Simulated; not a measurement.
## Single-point calculation of Mg$_{2}$Cd$_{3}$O$_{5}$

System: Mg$_{2}$Cd$_{3}$O$_{5}$ (I4/mmm, 10 atoms in the cell).
Method: DFT PBE, scalar-relativistic, plane waves, PAW, no spin polarisation.

The structure was made by a generator, so it may or may not be a known phase.

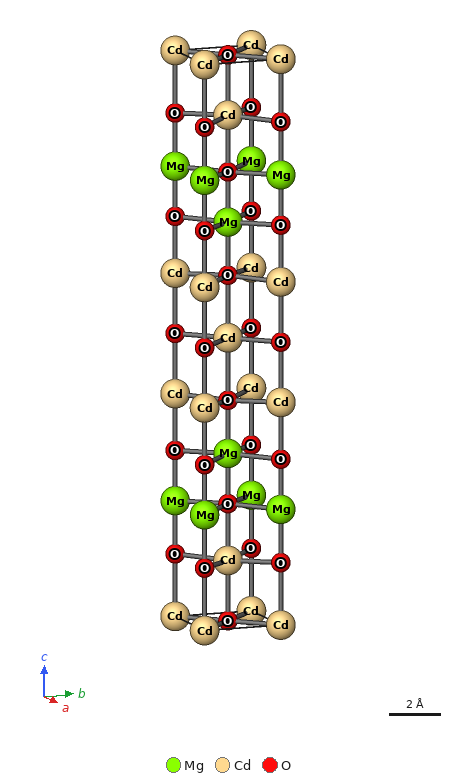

**Figure 1.** The input geometry (ball-and-stick view of the cell 2 times as large as that of the calculation, set on its symmetry axes, seen slightly off an axis). An atom can appear more than once, as a periodic image.

Summary

```tsv
quantity	value
outcome	converged
space group (tolerance 0.01 Å)	I4/mmm (139)
electrons treated	110
free energy	−31451.8521 eV
Fermi energy	10.822 eV
gap on the k-point mesh	0.25 eV
gap on the band path	0.25 eV
hardware	4 threads of Intel Xeon @ 2.70GHz, 189 GiB of memory available, shared host
wall time	53 s (CPU time 3.4 min)
peak memory	1.8 GiB
```

Input
```yaml
crystal:
  lattice:
    - [-1.6301320979, 1.6301320979, 11.4936634696]
    - [1.6301320979, -1.6301320979, 11.4936634696]
    - [1.6301320979, 1.6301320979, -11.4936634696]
  atoms:
    - { symbol: Mg, position: [0.2044335693, 0.2044335693, 0.0] }
    - { symbol: Mg, position: [0.7955664307, 0.7955664307, 0.0] }
    - { symbol: Cd, position: [0.6064692539, 0.6064692539, 0.0] }
    - { symbol: Cd, position: [0.3935307461, 0.3935307461, 0.0] }
    - { symbol: Cd, position: [0.0, 0.0, 0.0] }
    - { symbol: O, position: [0.7068224061, 0.7068224061, 0.0] }
    - { symbol: O, position: [0.2931775939, 0.2931775939, 0.0] }
    - { symbol: O, position: [0.8895777212, 0.8895777212, 0.0] }
    - { symbol: O, position: [0.5, 0.5, 0.0] }
    - { symbol: O, position: [0.1104222788, 0.1104222788, 0.0] }
basis:
  ecutwfc: 420
kpoints:
  mp_grid: { grid: [16, 16, 16] }
  band_path: { path: [VBM, CBM], npoints: 2 }
hamiltonian:
  xc: pbe
scf:
  occupations: { method: gaussian, width: 0.01 }
output:
  forces: false
  stress: false
  eigenvalues: true
checkpoint:
  read: start.run
  write: ck
  compress: false
  write_wavefunctions: false
  write_every: 100000
```

Command:
```bash
dft run input.yaml --threads 4 --pin off --max-ram 8192MiB --backend cpu --events-out ev --progress --plain --runs-dir out
```

Log
```
Warning: checkpoint.read: basis.xc_grid differs: saved 2, current 1 (points along each axis for each point of the dense box; where the key is left out runs that use forces, runs that use the stress, dielectric runs by a finite field, finite-displacement phonons, runs of phonons.displacement_patterns under a GGA or a meta-GGA, phonons by method: dfpt, dielectric runs by the response, runs on support functions, runs on PAW files under a meta-GGA or a hybrid on one, runs at kind: all_electron or under a hybrid on a GGA, runs under a text's formulas of a gradient, and runs on PAW files that evaluate rPW86 or Becke's exchange or LYP's correlation can take a finer level, which can go by the root key accuracy; a number is taken as typed: the saved number, typed, holds this deck to the state's level, where the deck is accepted there); the SCF iterates at this deck's level from the saved density; a trajectory continued from that state goes on on another energy surface; basis.xc_grid: 2, typed and accepted, keeps it on the saved one
Warning: checkpoint.read: basis.fft_grid_basis: the saved state records [[1, -1, 0], [0, 1, 0], [1, 0, 1]]; without it this run's FFT boxes would lie on [[1, 0, 1], [0, 1, 1], [0, 0, 1]]; this run lays them on the saved basis, on which the saved density and orbitals are stored
Engine: dft, x86_64-unknown-linux-gnu
Pseudopotentials: kind: paw
Pseudopotential: Mg, paw, valence charge 10, recommended cutoff 420 eV (normal), Mg.paw
Pseudopotential: Cd, paw, valence charge 20, recommended cutoff 420 eV (normal), Cd.paw
Pseudopotential: O, paw, valence charge 6, recommended cutoff 420 eV (normal), O.paw
Functional definition: PBE
  parameter kappa = 0.804
  parameter beta = 0.06672455060314922
  exchange = pbe_x(kappa = kappa, mu = beta*pi^2/3)
  correlation = pbe_c(beta = beta)
Crystal: 10 atoms, lattice volume = 122.170 Å³
Basis set: ecut = 420 eV, 2427 PW (Γ), FFT grids on a1−a2, a2, a1+a3
Bands: 66, of which v1, the nominal top of the filled ones, is band 55 counted from 1 (54 counted from 0)
Symmetry: 16 space group operations
Space group: I4/mmm (ITA 139), of the structure as read, at distance tolerance 5.0e-5 Å
k-points: 349 of 4096
Non-local potential: Mg, projectors of the file, l = 0: 3, l = 1: 2, l = 2: 1
Non-local potential: Cd, projectors of the file, l = 0: 3, l = 1: 2, l = 2: 2, l = 3: 1
Non-local potential: O, projectors of the file, l = 0: 2, l = 1: 2, l = 2: 1
PAW form: soft (Blöchl's): semilocal exchange-correlation on the pseudo side does not see the compensation charge
PAW one-centre angular grid: Mg, 110 points (default); XC on 64 Gauss nodes
PAW one-centre angular grid: Cd, 590 points (default); XC on 64 Gauss nodes
PAW one-centre angular grid: O, 110 points (default); XC on 64 Gauss nodes
Initial density: read from a saved state, or passed on in memory by an earlier SCF of this step, an earlier step, the calling program or the single point that the run made first
Initial wavefunctions: pseudopotential atomic-orbital guess
Functional: x = pbe(κ = 0.804, μ = 0.2195149727645171), c = pbe(β = 0.06672455060314922)
iter 1 solved again at ethr=3.07e-8 eV; its pass at ethr=3.10e-3 eV (dr2=3.38e-5 eV) is discarded
SCF iter   1: F=—  HF=-31451.852057 eV  |F-HF|=—  |Δ(HF+E_count)|=         —  Δρ=1.16e-5  dr2=5.40e-8  ethr=3.07e-8  ⟨swp⟩=4.1  Hψ=148817  notcnv=0
preconditioner: auto → Resta (q_TF=auto, 2.681 Å⁻¹)  ε∞=5.2  [insulator: Δε(μ)=0.253 eV  Ē_g=13.712 eV  σ=0.010 eV  W_gap=1.00  n_scr=32 (ndim 8)  ℏωp=28.1 eV  f_vac=0.000  D(μ)=0.00/eV (n_scr^D=0)  ε∞_Penn≈5.2]
iter 2 did not close the SCF: its close was put off for the readings that it lacked (scf_convergence_deferred on its scf_iter line)
SCF iter   2: F=-31451.852057 eV  HF=-31451.852057 eV  |F-HF|=3.04e-8  |Δ(HF+E_count)|=   1.06e-7  Δρ=6.63e-6  dr2=1.97e-8  ethr=4.91e-11  ⟨swp⟩=2.0  Hψ=41818  notcnv=0
iter 3 did not close the SCF: its close was put off for the readings that it lacked (scf_convergence_deferred on its scf_iter line)
SCF iter   3: F=-31451.852057 eV  HF=-31451.852057 eV  |F-HF|=2.76e-10  |Δ(HF+E_count)|=   3.41e-8  Δρ=9.10e-7  dr2=9.05e-10  ethr=1.79e-11  ⟨swp⟩=2.0  Hψ=35758  notcnv=0
iter 4 did not close the SCF: its close was put off for the readings that it lacked (scf_convergence_deferred on its scf_iter line)
SCF iter   4: F=-31451.852057 eV  HF=-31451.852057 eV  |F-HF|=1.46e-11  |Δ(HF+E_count)|=  6.55e-11  Δρ=2.86e-7  dr2=9.63e-11  ethr=1.00e-12  ⟨swp⟩=2.0  Hψ=40533  notcnv=0
iter 5 did not close the SCF: its close was put off for the readings that it lacked (scf_convergence_deferred on its scf_iter line)
SCF iter   5: F=-31451.852057 eV  HF=-31451.852057 eV  |F-HF|=1.46e-11  |Δ(HF+E_count)|=  2.91e-11  Δρ=6.95e-8  dr2=6.23e-12  ethr=1.00e-12  ⟨swp⟩=1.0  Hψ=23034  notcnv=0
SCF iter   6: F=-31451.852057 eV  HF=-31451.852057 eV  |F-HF|=7.28e-12  |Δ(HF+E_count)|=  7.28e-12  Δρ=2.34e-8  dr2=6.73e-13  ethr=1.00e-12  ⟨swp⟩=1.0  Hψ=47475  notcnv=0
SCF 1 converged in 6 iterations: F = -31451.852057 eV  dr2 = 6.73e-13
  greatest PAW one-centre occupation: 1.000 electrons in one spin orbital (limit 2), on the Cd atom at site 3 (counted from 0), in its partial waves of l = 1
```

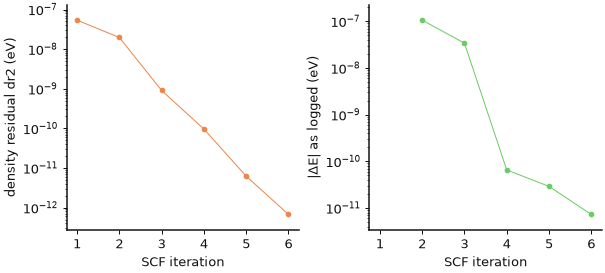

**Figure 2.** Convergence of the self-consistent field: density residual dr2 and size of the energy change against the SCF iteration. The residual falls at every step.

```
NSCF: frozen V_eff on 30 k-points
NSCF: frozen V_eff on 30 k-points
NSCF: frozen V_eff on 30 k-points
NSCF: frozen V_eff on 30 k-points
NSCF: frozen V_eff on 29 k-points
NSCF: frozen V_eff on 10 k-points
NSCF: frozen V_eff on 29 k-points
NSCF: frozen V_eff on 18 k-points
NSCF: frozen V_eff on 14 k-points
NSCF: frozen V_eff on 19 k-points
NSCF: frozen V_eff on 19 k-points
NSCF: frozen V_eff on 10 k-points
NSCF: frozen V_eff on 4 k-points
NSCF: frozen V_eff on 3 k-points
SCF converged after 6 iterations
Free energy (F): -31451.852057 eV
Harris-Foulkes:  -31451.852057 eV  (|F-HF|=7.28e-12)
Internal energy: -31451.852057 eV  (E = F + TS)
E sigma→0 (E₀):  -31451.852057 eV
Fermi energy:    10.821553 eV
--- Per-component energies (eV) ---
  E_band       = -1755.695951
  E_kinetic    = 2544.610191
  E_local      = -13726.863118  (includes V_loc(G=0)·N_el)
  E_nonlocal   = 537.062508
  E_hartree    = 5983.315631
  E_xc         = -959.096409
  E_vxc        = -1213.281550  (∫ρ·V_xc dr)
  E_paw        = -13630.209505  (= ΣΔE_a)
  E_vpaw       = -1863.867335  (= ΣTr[D̂ρ^β])
  E_aug_tail   = 0.012067  (compensation charges beyond the density's cutoff)
  E_ewald      = -12200.683421
  E_smearing   = -0.000000  (= −TS)
  E_closure    = -0.000000  (closes the sum)
  Σ components = -31451.852057   (vs F -31451.852057, Δ=0.00e0)
--- Band table (eV; the first three rows and the last of 349) ---
  k-point 0: bands = ["-90.2454", "-89.7463", "-89.7463", "-62.8674", "-62.8645", "-51.3801", "-51.3183", "-51.3183", "-50.8585", "-50.8584", "-50.8378", "-50.8378", "-50.8378", "-50.8378", "-29.6338", "-29.6338", "-29.6243", "-29.6243", "-29.6074", "-29.5883", "-6.9155", "-6.5149", "-6.5039", "-5.9800", "-5.3622", "3.1574", "3.6372", "3.6603", "3.6772", "3.7300", "3.7300", "3.9107", "3.9353", "4.2148", "4.2315", "4.2315", "4.3456", "4.3456", "4.4005", "4.4120", "6.2867", "7.2012", "7.8588", "8.1208", "8.2596", "8.2596", "8.6375", "8.6375", "8.8460", "8.8460", "9.2606", "9.2606", "9.4530", "10.0180", "10.0180", "10.9473", "13.6410", "13.7981", "15.7482", "17.4893", "18.7571", "19.2364", "20.8716", "21.4329", "22.5507", "23.4590"]
  k-point 1: bands = ["-90.2453", "-89.7463", "-89.7463", "-62.8673", "-62.8645", "-51.3800", "-51.3187", "-51.3186", "-50.8584", "-50.8584", "-50.8382", "-50.8382", "-50.8382", "-50.8382", "-29.6344", "-29.6341", "-29.6257", "-29.6247", "-29.6065", "-29.5884", "-6.8794", "-6.4823", "-6.4734", "-5.9553", "-5.3570", "3.1727", "3.6279", "3.6301", "3.6548", "3.6928", "3.7404", "3.8190", "3.9463", "4.1476", "4.2229", "4.2368", "4.2639", "4.3370", "4.3391", "4.3512", "6.4133", "7.1279", "7.6133", "7.7898", "8.2293", "8.4784", "8.5910", "8.8267", "8.8315", "9.0408", "9.1922", "9.3068", "9.6453", "9.7645", "9.9731", "11.4061", "13.7662", "14.0339", "15.9146", "17.5843", "18.7899", "19.3505", "20.7626", "21.2266", "21.9450", "22.6549"]
  k-point 2: bands = ["-90.2452", "-89.7462", "-89.7462", "-62.8669", "-62.8645", "-51.3799", "-51.3198", "-51.3198", "-50.8582", "-50.8582", "-50.8394", "-50.8394", "-50.8393", "-50.8393", "-29.6359", "-29.6347", "-29.6292", "-29.6258", "-29.6045", "-29.5887", "-6.7822", "-6.3948", "-6.3916", "-5.8860", "-5.3442", "3.2220", "3.4674", "3.5251", "3.5990", "3.6337", "3.7422", "3.7770", "3.8479", "3.9450", "4.0886", "4.1840", "4.1987", "4.2748", "4.3220", "4.3585", "6.7106", "7.1042", "7.3082", "7.4438", "8.1286", "8.4338", "8.7560", "8.7587", "8.9248", "8.9528", "9.0236", "9.2902", "9.7718", "9.8512", "10.1143", "12.2993", "14.1619", "14.6801", "16.3754", "17.8152", "18.9046", "19.6390", "20.4399", "20.6416", "21.3102", "21.6735"]
  k-point 348: bands = ["-90.2454", "-89.7463", "-89.7463", "-62.8674", "-62.8645", "-51.3801", "-51.3183", "-51.3183", "-50.8585", "-50.8584", "-50.8378", "-50.8378", "-50.8378", "-50.8378", "-29.6338", "-29.6338", "-29.6243", "-29.6243", "-29.6074", "-29.5883", "-6.9057", "-6.5869", "-6.4411", "-5.9790", "-5.3635", "3.1574", "3.6372", "3.6619", "3.6772", "3.7301", "3.7301", "3.8278", "3.9353", "4.2297", "4.2297", "4.3182", "4.3473", "4.3473", "4.4005", "4.4120", "6.2541", "7.2610", "7.6496", "8.2433", "8.2433", "8.7040", "8.7067", "8.7067", "8.7781", "8.7923", "8.7923", "9.2599", "9.2599", "10.0195", "10.0195", "11.5639", "12.7642", "14.2562", "15.8498", "17.4081", "18.9157", "19.2364", "21.1114", "21.4529", "22.2447", "22.4046"]
```

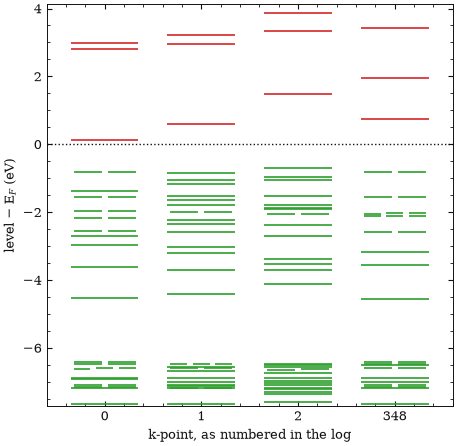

**Figure 3.** Kohn–Sham levels near the Fermi level (dotted) at the few k-points that the log prints; levels within 0.02 eV of each other stand side by side. Among these points the highest filled and lowest empty levels are 0.83 eV apart; the gap on the full mesh, 0.25 eV, has an edge at a point that isn't printed.
